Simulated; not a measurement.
ZrS2: geometry relaxation

- system: ZrS2 (P-3m1, 3 atoms in the cell)
- method: DFT PBEsol, scalar-relativistic, plane waves, PAW, no spin polarisation

Figures and captions count atoms from 1; the log counts them from 0 in places.

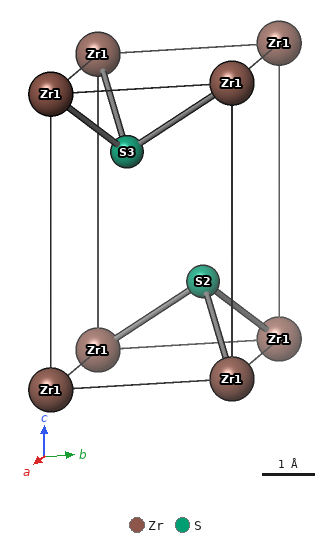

Fig. 1: The starting structure (ball-and-stick view of the cell of the calculation, seen slightly off an axis; atoms are numbered from 1 in the order of the input). An atom can appear more than once, as a periodic image. Near neighbours in the periodic cell (some may lie outside the picture): Zr has 6 S at 2.57 Å; S has 3 Zr at 2.57 Å.

Results in brief:

```tsv
quantity	value
outcome	converged
space group (tolerance 0.01 Å)	P-3m1 (164)
electrons treated	24
free energy	−5903.1553 eV
Fermi energy	7.611 eV
gap on the k-point mesh	0.76 eV
pressure	−0.03 GPa
final volume	66.96 Å³
largest force (length of the vector) at the end	0.010 eV/Å
final cell	a = 3.627 Å, b = 3.627 Å, c = 5.876 Å, α = 90.00°, β = 90.00°, γ = 120.00°
hardware	8 threads of AMD EPYC (Zen 3), 32 GiB of memory available, shared host
wall time	6.7 s (CPU time 38 s)
peak memory	0.48 GiB
```

Input file:
```yaml
crystal:
  lattice:
    - [3.6408281404, 0.0, 0.0]
    - [-1.8204140702, 3.1530496604, 0.0]
    - [0.0, 0.0, 5.873411434]
  atoms:
    - { symbol: Zr, position: [0.0, 0.0, 0.0] }
    - { symbol: S, position: [0.3333333333, 0.6666666667, 0.252] }
    - { symbol: S, position: [0.6666666667, 0.3333333333, 0.748] }
basis:
  ecutwfc: 420
  ecutrho_ratio: 4
kpoints:
  mp_grid: { grid: [10, 10, 6] }
hamiltonian:
  xc: pbesol
scf:
  occupations: { method: gaussian, width: 0.05 }
output:
  forces: true
  stress: true
  eigenvalues: true
relax:
  f_tol: 0.01
  max_steps: 60
  cell: { stress_tol: 0.04 }
```

Launch command:
```bash
dft run input.yaml --threads 8 --pin off --max-ram 15360MiB --backend cpu --events-out ev --progress --plain --runs-dir out
```

What the program printed:
```
Engine: dft, x86_64-unknown-linux-gnu
Pseudopotentials: kind: paw
Pseudopotential: Zr, paw, valence charge 12, recommended cutoff 420 eV (normal), Zr.paw
Pseudopotential: S, paw, valence charge 6, recommended cutoff 420 eV (normal), S.paw
Functional definition: PBEsol
  exchange = pbesol_x
  correlation = pbesol_c
Crystal: 3 atoms, lattice volume = 67.425 Å³
Basis set: ecut = 420 eV, 1315 PW (Γ), exchange–correlation on 50×50×80 points (8 copies of the dense FFT grid, shifted against one another)
Bands: 16, of which v1, the nominal top of the filled ones, is band 12 counted from 1 (11 counted from 0)
Symmetry: 12 space group operations
Space group: P-3m1 (ITA 164), of the structure as read, at distance tolerance 4.1e-5 Å
k-points: 72 of 600
Non-local potential: Zr, projectors of the file, l = 0: 3, l = 1: 2, l = 2: 2, l = 3: 2
Non-local potential: S, projectors of the file, l = 0: 2, l = 1: 2, l = 2: 2
PAW form: soft (Blöchl's): semilocal exchange-correlation on the pseudo side does not see the compensation charge
PAW frozen core: Zr, regenerated for the run's functional, and the local potential with it (the file was generated under x = pbe(κ = 0.804, μ = 0.2195149727645171), c = pbe(β = 0.06672455060314922))
PAW frozen core: S, regenerated for the run's functional, and the local potential with it (the file was generated under x = pbe(κ = 0.804, μ = 0.2195149727645171), c = pbe(β = 0.06672455060314922))
PAW one-centre angular grid: Zr, 590 points (default); XC on 64 Gauss nodes
PAW one-centre angular grid: S, 110 points (default); XC on 64 Gauss nodes
Initial density: superposition of atomic densities (neutral atoms: chi_scale 0, normalization atom), corrected by the library's trained network
Initial wavefunctions: pseudopotential atomic-orbital guess
Functional: x = pbesol(κ = 0.804, μ = 0.12345679012345678), c = pbesol(β = 0.046)
SCF iter   1: F=—  HF=-5903.150060 eV  |F-HF|=—  |Δ(HF+E_count)|=         —  Δρ=5.43e-3  dr2=4.35e-2  ethr=1.77e-3  ⟨swp⟩=5.4  Hψ=6350  notcnv=0
preconditioner: auto → Resta (q_TF=auto, 2.297 Å⁻¹)  ε∞=6.5  [insulator: Δε(μ)=0.604 eV  Ē_g=7.702 eV  σ=0.050 eV  W_gap=1.00  n_scr=22 (ndim 8)  ℏωp=18.1 eV  f_vac=0.013  D(μ)=0.00/eV (n_scr^D=0)  ε∞_Penn≈6.5]
SCF iter   2: F=—  HF=-5903.141794 eV  |F-HF|=—  |Δ(HF+E_count)|=   8.27e-3  Δρ=1.70e-3  dr2=1.91e-3  ethr=1.81e-4  ⟨swp⟩=2.0  Hψ=1863  notcnv=0
SCF iter   3: F=—  HF=-5903.141605 eV  |F-HF|=—  |Δ(HF+E_count)|=   1.90e-4  Δρ=8.83e-4  dr2=5.52e-4  ethr=7.98e-6  ⟨swp⟩=2.0  Hψ=1623  notcnv=0
SCF iter   4: F=—  HF=-5903.141607 eV  |F-HF|=—  |Δ(HF+E_count)|=   2.02e-6  Δρ=1.35e-4  dr2=1.18e-5  ethr=2.30e-6  ⟨swp⟩=2.6  Hψ=1967  notcnv=0
SCF iter   5: F=—  HF=-5903.141670 eV  |F-HF|=—  |Δ(HF+E_count)|=   6.28e-5  Δρ=2.95e-5  dr2=8.94e-7  ethr=4.93e-8  ⟨swp⟩=2.3  Hψ=1696  notcnv=0
SCF iter   6: F=-5903.141671 eV  HF=-5903.141671 eV  |F-HF|=4.81e-8  |Δ(HF+E_count)|=   1.18e-6  Δρ=7.77e-6  dr2=7.65e-8  ethr=4.17e-10  ⟨swp⟩=6.0  Hψ=5587  notcnv=0
SCF 1 converged in 6 iterations: F = -5903.141671 eV  dr2 = 7.65e-8
  greatest PAW one-centre occupation: 0.996 electrons in one spin orbital (limit 2), on the Zr atom at site 0 (counted from 0), in its partial waves of l = 0
relax step   1: F+E_penalty+E_count = -5903.14167091 eV  Δ(F+E_penalty+E_count) = +0.000e0 eV  max|allowed force component| = 3.773e-1 eV/Å  Δτ_max = 0.0000 Å  P = -2.206 GPa  Ω = 67.425 Å³  (6 SCF iters, dr2 threshold 1.00e-7 eV, accepted)
Crystal: 3 atoms, lattice volume = 67.471 Å³
Initial density: handed on by an earlier stage of this run
Initial wavefunctions: those handed on with the density
iter 1 solved again at ethr=2.47e-5 eV; its pass at ethr=3.10e-3 eV (dr2=5.94e-3 eV) is discarded
SCF iter   1: F=—  HF=-5903.138495 eV  |F-HF|=—  |Δ(HF+E_count)|=         —  Δρ=2.55e-3  dr2=6.92e-3  ethr=2.47e-5  ⟨swp⟩=1.7  Hψ=7743  notcnv=0
preconditioner: auto → Resta (q_TF=auto, 2.297 Å⁻¹)  ε∞=6.2  [insulator: Δε(μ)=0.898 eV  Ē_g=7.915 eV  σ=0.050 eV  W_gap=1.00  n_scr=22 (ndim 8)  ℏωp=18.1 eV  f_vac=0.019  D(μ)=0.00/eV (n_scr^D=0)  ε∞_Penn≈6.2]
SCF iter   2: F=—  HF=-5903.137065 eV  |F-HF|=—  |Δ(HF+E_count)|=   1.43e-3  Δρ=1.27e-3  dr2=1.29e-3  ethr=2.47e-5  ⟨swp⟩=2.4  Hψ=1424  notcnv=0
SCF iter   3: F=—  HF=-5903.136713 eV  |F-HF|=—  |Δ(HF+E_count)|=   3.52e-4  Δρ=4.71e-4  dr2=2.09e-4  ethr=5.36e-6  ⟨swp⟩=2.0  Hψ=1729  notcnv=0
SCF iter   4: F=—  HF=-5903.136631 eV  |F-HF|=—  |Δ(HF+E_count)|=   8.13e-5  Δρ=1.07e-4  dr2=1.11e-5  ethr=8.71e-7  ⟨swp⟩=2.6  Hψ=1925  notcnv=0
SCF iter   5: F=-5903.136635 eV  HF=-5903.136635 eV  |F-HF|=2.58e-7  |Δ(HF+E_count)|=   3.50e-6  Δρ=1.79e-5  dr2=2.69e-7  ethr=1.25e-9  ⟨swp⟩=4.3  Hψ=5917  notcnv=0
SCF 2 converged in 5 iterations: F = -5903.136635 eV  dr2 = 2.69e-7
relax step   2: F+E_penalty+E_count = -5903.13663525 eV  Δ(F+E_penalty+E_count) = +5.036e-3 eV  max|allowed force component| = 4.625e-1 eV/Å  Δτ_max = 0.0756 Å  P = +2.061 GPa  Ω = 67.471 Å³  energy of the carried Pulay correction = -4.081e-6 eV  (5 SCF iters, dr2 threshold 3.00e-7 eV, rejected (line search))
Crystal: 3 atoms, lattice volume = 66.957 Å³
Basis set: ecut = 420 eV, 1303 PW (Γ), exchange–correlation on 50×50×80 points (8 copies of the dense FFT grid, shifted against one another)
iter 1 solved again at ethr=6.54e-6 eV; its pass at ethr=3.10e-3 eV (dr2=1.57e-3 eV) is discarded
SCF iter   1: F=—  HF=-5903.155816 eV  |F-HF|=—  |Δ(HF+E_count)|=         —  Δρ=1.54e-3  dr2=1.66e-3  ethr=6.54e-6  ⟨swp⟩=2.5  Hψ=7820  notcnv=0
preconditioner: auto → Resta (q_TF=auto, 2.299 Å⁻¹)  ε∞=6.3  [insulator: Δε(μ)=0.750 eV  Ē_g=7.874 eV  σ=0.050 eV  W_gap=1.00  n_scr=22 (ndim 8)  ℏωp=18.2 eV  f_vac=0.012  D(μ)=0.00/eV (n_scr^D=0)  ε∞_Penn≈6.3]
SCF iter   2: F=—  HF=-5903.155442 eV  |F-HF|=—  |Δ(HF+E_count)|=   3.74e-4  Δρ=8.64e-4  dr2=5.66e-4  ethr=6.54e-6  ⟨swp⟩=1.0  Hψ=1166  notcnv=0
SCF iter   3: F=—  HF=-5903.155282 eV  |F-HF|=—  |Δ(HF+E_count)|=   1.61e-4  Δρ=1.54e-4  dr2=2.17e-5  ethr=2.36e-6  ⟨swp⟩=2.9  Hψ=1740  notcnv=0
SCF iter   4: F=—  HF=-5903.155326 eV  |F-HF|=—  |Δ(HF+E_count)|=   4.45e-5  Δρ=6.67e-5  dr2=7.95e-6  ethr=9.06e-8  ⟨swp⟩=2.4  Hψ=1823  notcnv=0
SCF iter   5: F=—  HF=-5903.155327 eV  |F-HF|=—  |Δ(HF+E_count)|=   1.09e-6  Δρ=2.10e-5  dr2=3.13e-7  ethr=3.31e-8  ⟨swp⟩=2.4  Hψ=1594  notcnv=0
SCF iter   6: F=—  HF=-5903.155327 eV  |F-HF|=—  |Δ(HF+E_count)|=   3.11e-8  Δρ=3.71e-6  dr2=1.59e-8  ethr=1.30e-9  ⟨swp⟩=2.0  Hψ=1607  notcnv=0
SCF iter   7: F=—  HF=-5903.155327 eV  |F-HF|=—  |Δ(HF+E_count)|=   1.92e-8  Δρ=8.26e-7  dr2=8.11e-10  ethr=6.63e-11  ⟨swp⟩=2.0  Hψ=1722  notcnv=0
SCF iter   8: F=—  HF=-5903.155327 eV  |F-HF|=—  |Δ(HF+E_count)|=   1.27e-9  Δρ=1.95e-7  dr2=3.47e-11  ethr=3.38e-12  ⟨swp⟩=2.0  Hψ=1666  notcnv=0
SCF iter   9: F=-5903.155327 eV  HF=-5903.155327 eV  |F-HF|=2.73e-12  |Δ(HF+E_count)|=  7.73e-11  Δρ=3.66e-8  dr2=1.19e-12  ethr=1.00e-12  ⟨swp⟩=5.9  Hψ=4859  notcnv=0
SCF 3 converged in 9 iterations: F = -5903.155327 eV  dr2 = 1.19e-12
relax step   3: F+E_penalty+E_count = -5903.15532711 eV  Δ(F+E_penalty+E_count) = -1.366e-2 eV  max|allowed force component| = 9.912e-3 eV/Å  Δτ_max = 0.0270 Å  P = -0.025 GPa  Ω = 66.957 Å³  energy of the carried Pulay correction = +4.208e-5 eV  (9 SCF iters, accepted)
Initial wavefunctions: pseudopotential atomic-orbital guess (no wavefunctions were taken with the density)
iter 1 solved again at ethr=1.34e-7 eV; its pass at ethr=3.10e-3 eV (dr2=3.21e-5 eV) is discarded
SCF iter   1: F=—  HF=-5903.155245 eV  |F-HF|=—  |Δ(HF+E_count)|=         —  Δρ=5.03e-6  dr2=1.97e-9  ethr=1.34e-7  ⟨swp⟩=2.9  Hψ=9347  notcnv=0
eigensolver tolerance schedule: the retry pair's looser diagonalisation over-reported the residual by 16308.45 of it (diagonalisation noise at 2.37 of the residual, at the tolerance the schedule requests for it); recorded, not acted on — ethr = c·dr2/N_el stays at c = 1.0e-1
preconditioner: auto → Resta (q_TF=auto, 2.299 Å⁻¹)  ε∞=6.3  [insulator: Δε(μ)=0.755 eV  Ē_g=7.868 eV  σ=0.050 eV  W_gap=1.00  n_scr=22 (ndim 8)  ℏωp=18.2 eV  f_vac=0.013  D(μ)=0.00/eV (n_scr^D=0)  ε∞_Penn≈6.3]
SCF iter   2: F=—  HF=-5903.155287 eV  |F-HF|=—  |Δ(HF+E_count)|=   4.15e-5  Δρ=2.75e-6  dr2=5.96e-10  ethr=8.20e-12  ⟨swp⟩=3.0  Hψ=2591  notcnv=0
SCF iter   3: F=—  HF=-5903.155287 eV  |F-HF|=—  |Δ(HF+E_count)|=   1.21e-9  Δρ=3.38e-7  dr2=2.12e-11  ethr=2.48e-12  ⟨swp⟩=2.7  Hψ=2032  notcnv=0
SCF iter   4: F=-5903.155287 eV  HF=-5903.155287 eV  |F-HF|=1.82e-12  |Δ(HF+E_count)|=  1.55e-11  Δρ=1.04e-7  dr2=3.61e-12  ethr=1.00e-12  ⟨swp⟩=5.7  Hψ=5033  notcnv=0
SCF 4 converged in 4 iterations: F = -5903.155287 eV  dr2 = 3.61e-12
relax step   4: F+E_penalty+E_count = -5903.15528654 eV  Δ(F+E_penalty+E_count) = +4.057e-5 eV  max|allowed force component| = 9.879e-3 eV/Å  Δτ_max = 0.0000 Å  P = -0.025 GPa  Ω = 66.957 Å³  stress off target by 2.62e-2 GPa  SCF on the basis re-selected at this cell (its energy is not comparable with the rows above)  (4 SCF iters)
```

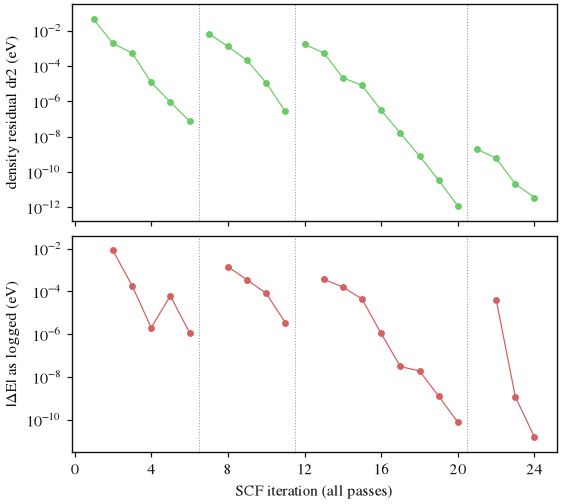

Fig. 2: Convergence of the self-consistent field: density residual dr2 and size of the energy change against the SCF iteration. The dotted lines part the SCF passes of the relaxation: geometry steps, rejected trials and re-solves on a re-selected basis. The passes take 6, 5, 9 and 4 iterations.

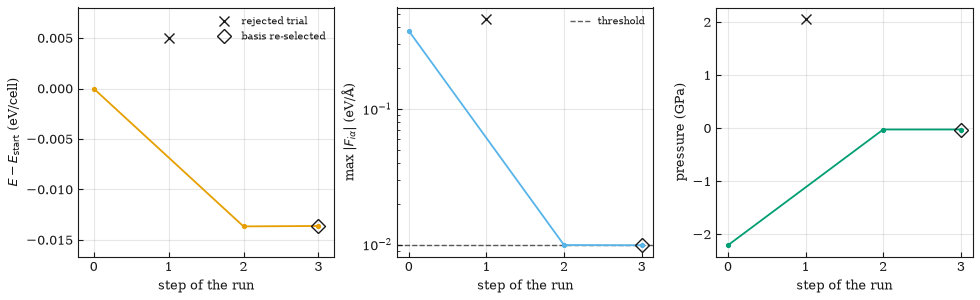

Fig. 3: Progress of the relaxation, step by step (the first geometry is step 0 here and step 1 in the log).

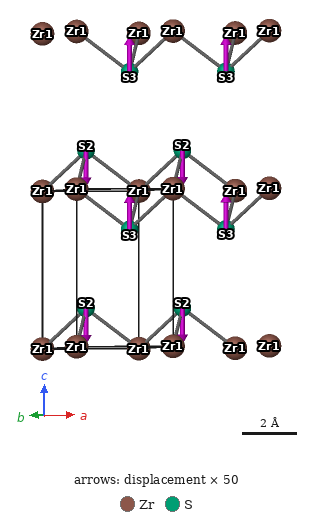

Fig. 4: The starting structure with the displacements (without the part carried along by the change of the cell) as pink arrows, magnified 50 times (ball-and-stick view of the cell of the calculation, repeated 2 × 1 × 2, seen at an oblique angle). The largest moves relative to the cell, 0.027 Å, are those of S2 and S3. Zr stays in place. The drawn cell changes as follows: a = b 3.641 → 3.627 Å (−0.4 %), c 5.873 → 5.876 Å (0.0 %); the volume changes by −0.7 %. Distances before and after: Zr1–S2 2.571 → 2.549 Å. The space group stays P-3m1 (No. 164). The energy falls by 13.7 meV per cell of the calculation in 2 geometry steps. Largest force component: 0.38 eV/Å at the start, 0.0099 eV/Å at the end. Pressure: −2.21 GPa at the start and −0.03 GPa at the end. The line search rejected the trial step at point 1 (counted from 0) and went back. A last SCF at the same geometry on a re-selected plane-wave basis shifts the energy by +0.0 meV per cell of the calculation. (Atoms are counted from 1 in the order of the input.)

```
basis re-selected at this cell: Δ(F+E_penalty+E_count) = +4.057e-5 eV, ΔP = +0.000 GPa vs the last step (what re-selecting the basis moved, of the pressure what is left beyond the Pulay correction that the steps carried, after the strain that the cell walked since its last selection, with what the two solves' SCF thresholds leave and, on support functions, any second-order correction that the steps lacked; it is no measure of the basis error at this ecutwfc). This SCF's stress stands 2.62e-2 GPa from its target on what of the cell is left free (relax.cell.stress_tol is 4.00e-2 GPa) and its largest allowed force component is 9.88e-3 eV/Å (relax.f_tol is 1.00e-2 eV/Å): within both
SCF converged after 4 iterations
Free energy (F): -5903.155287 eV
Harris-Foulkes:  -5903.155287 eV  (|F-HF|=1.82e-12)
Internal energy: -5903.155287 eV  (E = F + TS)
E sigma→0 (E₀):  -5903.155287 eV
Fermi energy:    7.610783 eV
--- Per-component energies (eV) ---
  E_band       = -161.537849
  E_kinetic    = 546.878097
  E_local      = -1294.969552  (includes V_loc(G=0)·N_el)
  E_nonlocal   = 136.709272
  E_hartree    = 453.307382
  E_xc         = -353.603505
  E_vxc        = -366.175953  (∫ρ·V_xc dr)
  E_paw        = -4067.742609  (= ΣΔE_a)
  E_vpaw       = -90.594486  (= ΣTr[D̂ρ^β])
  E_aug_tail   = 0.000025  (compensation charges beyond the density's cutoff)
  E_ewald      = -1324.024017
  E_core_change = 0.289619  (= ΣΔE_core)
  E_smearing   = -0.000000  (= −TS)
  E_closure    = 0.000000  (closes the sum)
  Σ components = -5903.155287   (vs F -5903.155287, Δ=0.00e0)
--- Forces (eV/Å), atoms counted from 1 ---
  atom   1  Zr     0.00000000    -0.00000000     0.00000000
  atom   2  S      0.00000000    -0.00000000    -0.00987947
  atom   3  S      0.00000000     0.00000000     0.00987947
  max |Σ_I F_I| component: 9.25e-18 eV/Å
--- Stress (GPa, compression-positive) ---
       -0.024459       0.000000      -0.000000
        0.000000      -0.024459       0.000000
       -0.000000       0.000000      -0.026192
  P = ⅓ Tr σ = -0.0250 GPa (-0.250 kbar)
--- Band table (eV; the first three rows and the last of 72) ---
  k-point 0: bands = ["-41.5856", "-19.7038", "-19.5346", "-19.5346", "-5.5995", "-4.0415", "2.6091", "4.3875", "4.3875", "7.1476", "7.1476", "7.2105", "8.7431", "8.7431", "9.4586", "12.1425"]
  k-point 1: bands = ["-41.5856", "-19.7040", "-19.5346", "-19.5346", "-5.5436", "-4.1360", "2.8178", "4.3975", "4.3975", "6.7435", "7.1103", "7.1103", "8.7336", "8.7336", "9.6365", "12.2403"]
  k-point 2: bands = ["-41.5856", "-19.7043", "-19.5346", "-19.5346", "-5.4067", "-4.3469", "3.3506", "4.4181", "4.4181", "5.8474", "7.0371", "7.0371", "8.7144", "8.7144", "9.8334", "12.4467"]
  k-point 71: bands = ["-41.5604", "-19.7682", "-19.7097", "-19.6285", "-4.2987", "-4.1614", "3.4398", "3.5510", "4.2822", "4.9637", "5.3784", "5.4950", "9.4478", "9.8527", "10.3735", "12.5016"]
--- Relaxed structure (3 steps of the walk, 2 accepted, 1 SCFs on fresh bases) ---
  F+E_penalty+E_count = -5903.15528654 eV   max|allowed force component| = 9.879e-3 eV/Å   (the final SCF, on the basis selected at the relaxed cell)
  cell:  # Å, volume = 66.9573 Å³
    - [3.627273148296011, 2.7564715178646772e-33, 8.690121633143683e-19]
    - [-1.8136365741480056, 3.141310692889505, -4.34506081657181e-19]
    - [1.4018969804311198e-18, -1.4822535520487513e-33, 5.876337701408101]
  atoms:
    - { symbol: Zr, position: [-3.6034649836555864e-36, -1.6967082593926743e-36, 0.0] }
    - { symbol: S, position: [0.3333333333333333, 0.6666666666666666, 0.24740606543927227] }
    - { symbol: S, position: [0.6666666666666666, 0.3333333333333333, 0.7525939345607278] }
```

Trajectory as extended XYZ (Å, eV, eV/Å), 4 frames, from step=1 to step=4:
```
3
Lattice="3.6408 0.0000 0.0000 -1.8204 3.1530 0.0000 0.0000 0.0000 5.8734" Properties=species:S:1:pos:R:3:forces:R:3 step=1 energy=-5903.14167 pressure_GPa=-2.21
Zr    0.0000    0.0000    0.0000    0.0000   0.0000   0.0000
S     0.0000    2.1020    1.4801    0.0000   0.0000  -0.3773
S     1.8204    1.0510    4.3933    0.0000   0.0000   0.3773
3
Lattice="3.6360 0.0000 0.0000 -1.8180 3.1489 0.0000 0.0000 0.0000 5.8929" Properties=species:S:1:pos:R:3:forces:R:3 step=2 energy=-5903.13663 pressure_GPa=2.06 accepted=F
Zr    0.0000    0.0000    0.0000    0.0000   0.0000   0.0000
S     0.0000    2.0993    1.4092    0.0000   0.0000   0.4625
S     1.8180    1.0496    4.4837    0.0000   0.0000  -0.4625
3
Lattice="3.6273 0.0000 0.0000 -1.8136 3.1413 0.0000 0.0000 0.0000 5.8763" Properties=species:S:1:pos:R:3:forces:R:3 step=3 energy=-5903.15533 pressure_GPa=-0.03
Zr    0.0000    0.0000    0.0000    0.0000   0.0000   0.0000
S     0.0000    2.0942    1.4538    0.0000   0.0000  -0.0099
S     1.8136    1.0471    4.4225    0.0000   0.0000   0.0099
3
Lattice="3.6273 0.0000 0.0000 -1.8136 3.1413 0.0000 0.0000 0.0000 5.8763" Properties=species:S:1:pos:R:3:forces:R:3 step=4 energy=-5903.15529 pressure_GPa=-0.03
Zr    0.0000    0.0000    0.0000    0.0000   0.0000   0.0000
S     0.0000    2.0942    1.4538    0.0000   0.0000  -0.0099
S     1.8136    1.0471    4.4225    0.0000   0.0000   0.0099
```
